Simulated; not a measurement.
# TaAg2Br2: a trial structure relaxed

The task: take a trial cell of TaAg2Br2 to zero force and stress.

Method: DFT PBE, scalar-relativistic, plane waves, PAW.

2 further runs of the same task are left out: 1 that didn't finish, 1 set aside as unsound or not needed.

### 1 The structure to begin with

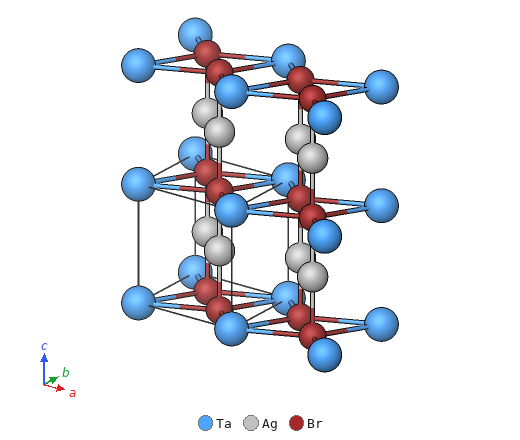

The starting structure, seen slightly off an axis (tantalum blue, silver light grey, bromine red). 2×1×2 cells are drawn. Atoms on the faces are drawn again on the opposite ones.

Coordinates:

```xyz
5
Lattice="5.7526 0.0000 0.0000 -2.8763 4.9819 0.0000 0.0000 0.0000 4.6229" Properties=species:S:1:pos:R:3 pbc="T T T"
Ta    0.0000    0.0000    0.0000
Ag    0.0000    3.3213    2.3115
Ag    2.8763    1.6606    2.3115
Br    0.0000    3.3213    0.0000
Br    2.8763    1.6606    0.0000
```

The cell is invented: random cell by space group and Wyckoff sites (P6/mmm, No. 191). The dimensions are guesses.

### 2 A first look at the guess

Input file input.yaml:

```yaml
crystal:
  lattice:
    - [5.75264471, 0.0, 0.0]
    - [-2.87632236, 4.98193646, 0.0]
    - [0.0, 0.0, 4.62293453]
  atoms:
    - { symbol: Ta, position: [0.0, 0.0, 0.0] }
    - { symbol: Ag, position: [0.33333333, 0.66666667, 0.5] }
    - { symbol: Ag, position: [0.66666667, 0.33333333, 0.5] }
    - { symbol: Br, position: [0.33333333, 0.66666667, 0.0] }
    - { symbol: Br, position: [0.66666667, 0.33333333, 0.0] }
basis:
  ecutwfc: 420
kpoints:
  mp_grid: { grid: [6, 6, 4] }
hamiltonian:
  xc: pbe
scf:
  occupations: { method: gaussian, width: 0.1 }
  lower_state_search: "off"
output:
  forces: true
  stress: true
  eigenvalues: true
```

Started as:

```console
$ dft run input.yaml --threads 1 --pin off --max-ram 2560MiB --backend cpu --events-out ev --progress --plain --runs-dir out
```

The log of the run, cut to the lines that bear on the results:

```text
Warning: RAYON_NUM_THREADS=1 ignored (pool sized by the plan → 1); use --threads N
[...]
Pseudopotentials: kind: paw
Pseudopotential: Ta, paw, valence charge 13, recommended cutoff 420 eV (normal), Ta.paw
Pseudopotential: Ag, paw, valence charge 19, recommended cutoff 420 eV (normal), Ag.paw
Pseudopotential: Br, paw, valence charge 7, recommended cutoff 420 eV (normal), Br.paw
Functional definition: PBE
[...]
Crystal: 5 atoms, lattice volume = 132.490 Å³
Basis set: ecut = 420 eV, 2619 PW (Γ), exchange–correlation on 80×80×64 points (8 copies of the dense FFT grid, shifted against one another)
Bands: 39, of which v1, the nominal top of the filled ones, is band 33 counted from 1 (32 counted from 0)
[...]
SCF converged after 8 iterations
Free energy (F): -30672.061022 eV
[...]
E sigma→0 (E₀):  -30672.043506 eV
Entropy (-TS):   -0.035033 eV (-7.007 meV/atom)
Fermi energy:    9.498884 eV
[...]
--- Forces (eV/Å), atoms counted from 1 ---
  atom   1  Ta     0.00000000     0.00000000     0.00000000
  atom   2  Ag    -0.00000000     0.00000000     0.00000000
  atom   3  Ag     0.00000000    -0.00000000    -0.00000000
  atom   4  Br     0.00000000    -0.00000000    -0.00000000
  atom   5  Br     0.00000000     0.00000000     0.00000000
[...]
--- Stress (GPa, compression-positive) ---
       -5.489526       0.000000      -0.000000
        0.000000      -5.489526      -0.000000
       -0.000000      -0.000000      25.247724
  P = ⅓ Tr σ = 4.7562 GPa (47.562 kbar)
--- Band table (eV; the first three rows and the last of 21) ---
[...]
```

It took 2.7 s on 1 thread of AMD EPYC 9R14 (Zen 4), shared host; peak memory 0.49 GiB.

From the probe: pressure 4.8 GPa, largest force 0.00 eV/Å, gap on this mesh none (metal). A guess like this is first relaxed loosely on the coarse mesh.

### 3 Spin check on a coarse mesh

Changes to input.yaml since step 2:

```diff
@@ -6,5 +6,5 @@
   atoms:
-    - { symbol: Ta, position: [0.0, 0.0, 0.0] }
-    - { symbol: Ag, position: [0.33333333, 0.66666667, 0.5] }
-    - { symbol: Ag, position: [0.66666667, 0.33333333, 0.5] }
+    - { symbol: Ta, position: [0.0, 0.0, 0.0], spin: 1.0 }
+    - { symbol: Ag, position: [0.33333333, 0.66666667, 0.5], spin: 1.0 }
+    - { symbol: Ag, position: [0.66666667, 0.33333333, 0.5], spin: 1.0 }
     - { symbol: Br, position: [0.33333333, 0.66666667, 0.0] }
@@ -24 +24,4 @@
   eigenvalues: true
+  populations: true
+magnetization:
+  spin_polarized: true
```

Started as:

```console
$ dft run input.yaml --threads 1 --pin off --max-ram 2560MiB --backend cpu --events-out ev --progress --plain --runs-dir out
```

The log of the run, cut to the lines that bear on the results:

```text
[...]
SCF converged after 15 iterations
Magnetization: 3.0185 μB (34.0093 up, 30.9907 down)
Absolute magnetization: 3.1481 μB (∫|ρ↑−ρ↓|, with the PAW one-centre terms)
Spin contamination: 0.0952 ħ² per cell (⟨S²⟩ above its minimum at these occupations)
[...]
        0.000000      -3.318750      -0.000000
       -0.000000      -0.000000      27.408390
  P = ⅓ Tr σ = 6.9236 GPa (69.236 kbar)
--- Band table (eV; the first three rows and the last of 42) ---
[...]
--- Löwdin populations: 5 sites ---
  site symbol       q [e]    m [muB]
     0     Ta     12.8014     3.0736
     1     Ag     18.6402    -0.0141
     2     Ag     18.6402    -0.0141
     3     Br      7.2133    -0.0140
     4     Br      7.2133    -0.0140
  spilling = 0.007564 (of n_electrons = 65.000000)
```

Wall time 9.3 s (1 thread of AMD EPYC 9R14 (Zen 4), shared host); peak memory 0.56 GiB.

By site:

```
atom  moment in the atom's sphere (μB)  Löwdin electrons
 Ta1                              2.31             12.80
 Ag2                              0.02             18.64
 Ag3                              0.02             18.64
 Br4                              0.00              7.21
 Br5                              0.00              7.21
```

The Löwdin counts miss 0.49 of the 65 electrons, which the atomic orbitals do not span, so they are no charges.

The same cell is solved with trial moments on Ag and Ta. The largest site moment that stays is 2.31 μB and the cell's total 3.02 μB. The workflow keeps spin only above 0.25 μB on a site, so spin is kept from here on.

(Continued in part 2 of 3.)
